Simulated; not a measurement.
**CH4Cl3NSi (SMILES CN[Si](Cl)(Cl)Cl): density, localisation and related maps**

Input

```
crystal:
  periodic: [false, false, false]
  atoms:
    - {symbol: C, position_ang: [0.362661, -1.199626, 0.755704]}
    - {symbol: N, position_ang: [0.649575, -0.077052, -0.115897]}
    - {symbol: Si, position_ang: [-0.464403, 1.085464, -0.595751]}
    - {symbol: Cl, position_ang: [-2.031157, 0.346353, -1.680231]}
    - {symbol: Cl, position_ang: [0.523826, 2.443451, -1.739279]}
    - {symbol: Cl, position_ang: [-1.295599, 1.986267, 1.030059]}
    - {symbol: H, position_ang: [1.222978, -1.420215, 1.391636]}
    - {symbol: H, position_ang: [0.092920, -2.105199, 0.202472]}
    - {symbol: H, position_ang: [-0.470552, -0.948709, 1.414685]}
    - {symbol: H, position_ang: [1.492851, -0.161834, -0.660298]}
basis:
  gaussian: {orbitals: def2-TZVPP}
hamiltonian: {xc: pbe0, dispersion: d4}
output: {orbitals: {seedname: orbitals}}
```

Launched as:

```sh
dft run in.yaml --threads 4 --pin off --events-out ev --progress --plain --max-ram 11315MiB
```

Geometry: PBE0-D4/def2-TZVP.

All numbers below come from an electronic-structure code, RKS PBE0-D4/def2-TZVPP.

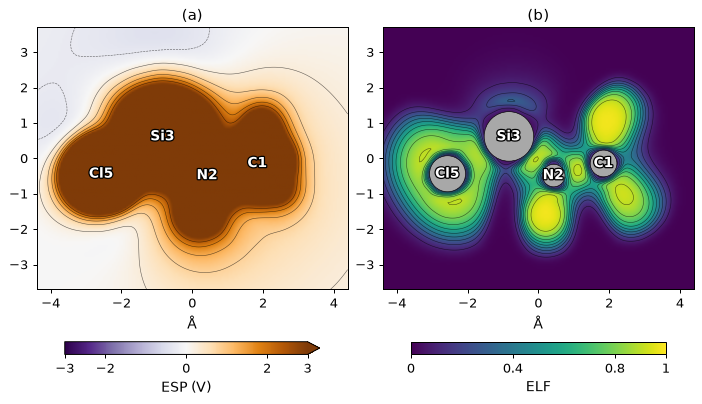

Figure 1. (a) molecular electrostatic potential; (b) electron localisation function on the plane of atoms C1, N2 and Si3. Grey discs cover the atomic cores in the ELF map.

### Describe what can be read from this map.

- The plane passes through C, N, Si and Cl nuclei.
- C–N (1.45 Å): the ELF peaks at about 0.90 between the atoms: localised, covalent bonding.
- Si–N (1.68 Å): the ELF peaks at about 0.90 between the atoms: a polar covalent bond.
- Si–Cl (2.03 Å): the ELF peaks at about 0.85 between the atoms: a shared but strongly polarised pair.
- The ELF also peaks beside Cl5, away from the bonds: lone-pair regions.
- In this plane, outside the dense part of the molecule, the potential is most negative (−0.4 V) near Cl6, which lies off the plane.

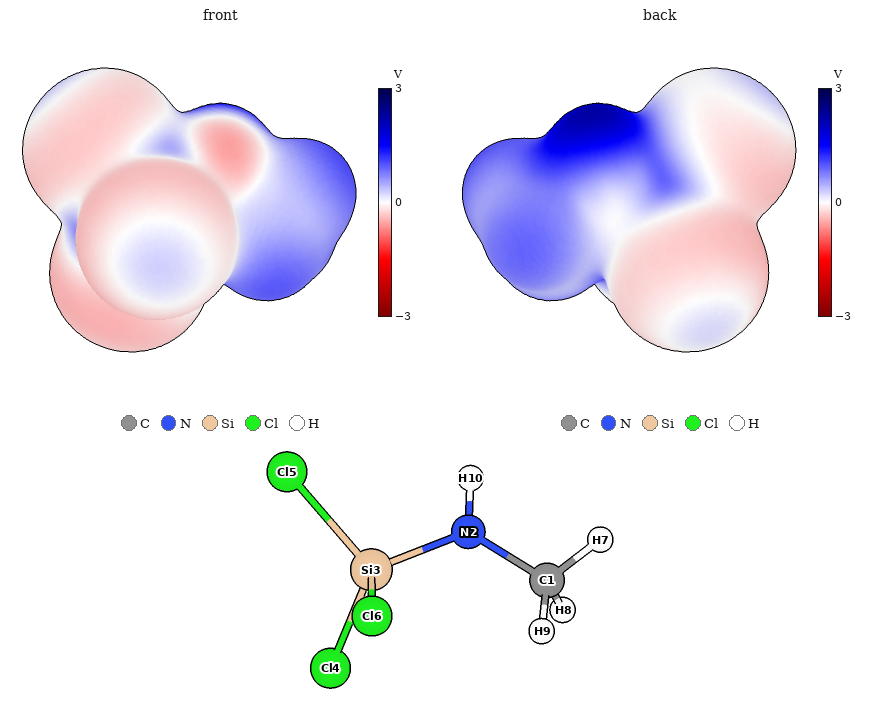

Figure 2. The electrostatic potential painted on the density surface at 0.002 e/bohr³, seen from the front and from behind; red is negative and blue positive. The bare structure is drawn below in the same view.

### Describe the electrostatic potential map.

The most negative region (about −0.5 V, or −12 kcal/mol for a unit charge) lies over N2, the most positive (about +2.1 V, or +48 kcal/mol for a unit charge) over H10. Cl4 shows a σ-hole: about +0.2 V at the tip opposite its bond, against about −0.3 V, or −7 kcal/mol for a unit charge on its flanks. Cl5 shows a σ-hole: about +0.3 V, or +7 kcal/mol for a unit charge at the tip opposite its bond, against about −0.2 V on its flanks. Cl6 shows a σ-hole: about +0.3 V at the tip opposite its bond, against about −0.3 V on its flanks.

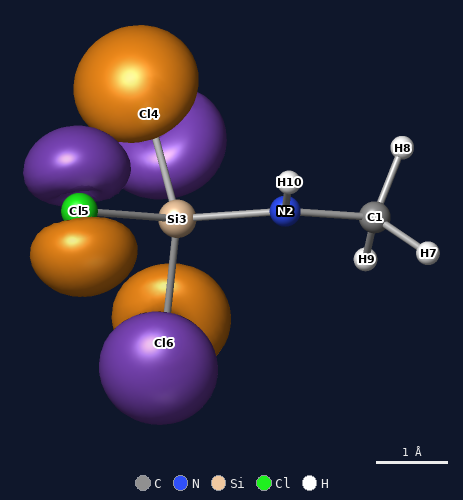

Figure 3. The HOMO−1 at ±0.15 Å⁻³ᐟ² (orange and purple are the two phases), seen from one side.

### Describe this orbital and give its energy.

By Hirshfeld shares it lies mainly on Cl4 (about 40 %), Cl6 (about 30 %) and Cl5 (about 20 %); largely a combination of lone pairs on Cl4, Cl6 and Cl5. Its energy is −9.05 eV.

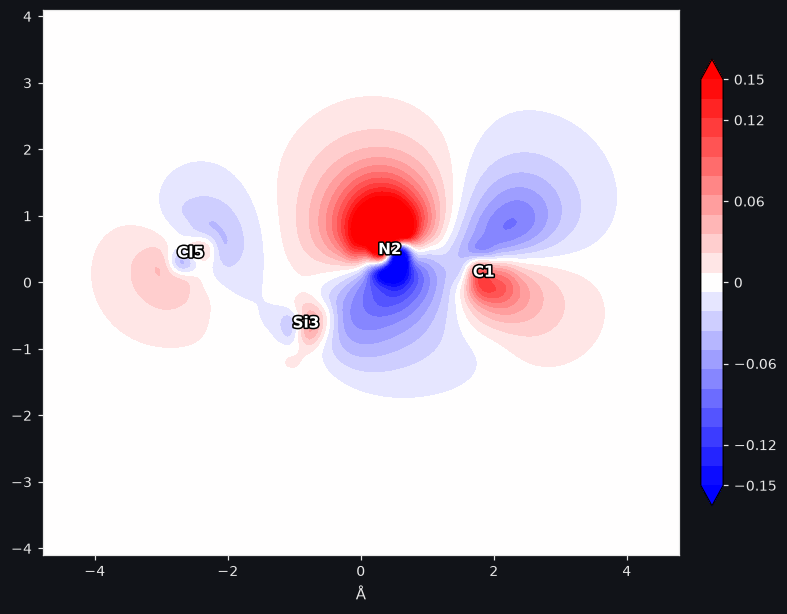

Figure 4. The HOMO on the plane of atoms N2, Si3 and Cl5 (values in Å⁻³ᐟ²; the overall sign is arbitrary).

### Describe this orbital and give its energy.

By Hirshfeld shares it lies mainly on N2 (about 55 %), C1 (about 10 %), Si3 (about 10 %), Cl4 (about 5 %) and H8 (about 5 %). Its energy is −7.64 eV.
